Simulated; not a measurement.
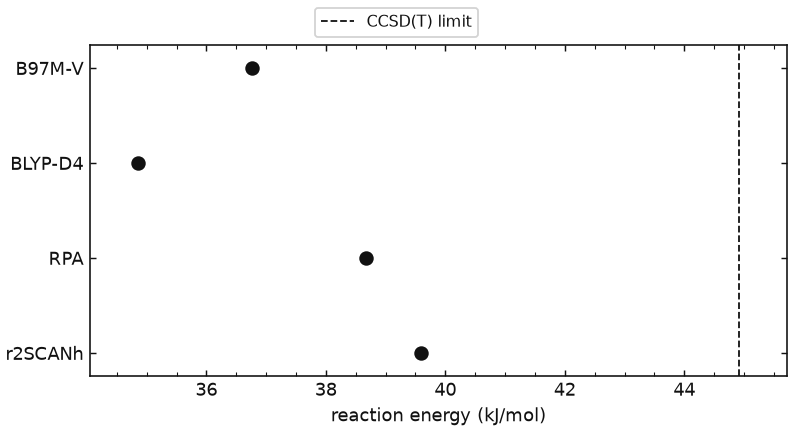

Electronic reaction energy of C₂H₅AlF₂ (C[CH2][Al]([F])[F]) + AlN₂H₅O ([NH2][Al]([NH2])[OH]) → CH₇AlN₂O (C[O][Al]([NH2])[NH2]) + CH₃AlF₂ ([CH3][Al]([F])[F]) (SMILES in brackets) at several levels (functionals in def2-TZVPP unless a basis is named), isolated molecules at PBE0-D4 triple-zeta geometries, minima by their frequencies, no zero-point or thermal terms. The line is frozen-core CCSD(T) at the basis limit (MP2 extrapolated from triple and quadruple zeta, plus CCSD(T) less MP2 in a smaller set). RPA holds a correlation term that converges slowly with the basis, so part of the distance to the limit is basis error. No dispersion term is added to r2SCANh.

What do zero-point energy and temperature add?

Answer. Zero-point change −1.9 kJ/mol; at 298.15 K and 1 bar the CCSD(T) limit plus thermal terms gives an enthalpy of reaction of 44.4 and a free energy of 36.6 kJ/mol (harmonic PBE0-D4 modes, ideal gas).

Give the values.

Answer.
| level | kJ/mol | less CCSD(T) limit |
| --- | --- | --- |
| B97M-V | 36.8 | −8.2 |
| BLYP-D4 | 34.9 | −10.1 |
| RPA | 38.7 | −6.2 |
| r2SCANh | 39.6 | −5.3 |
| CCSD(T) limit | 44.9 | 0.0 |

Known limits of this run: one conformer of each flexible molecule.
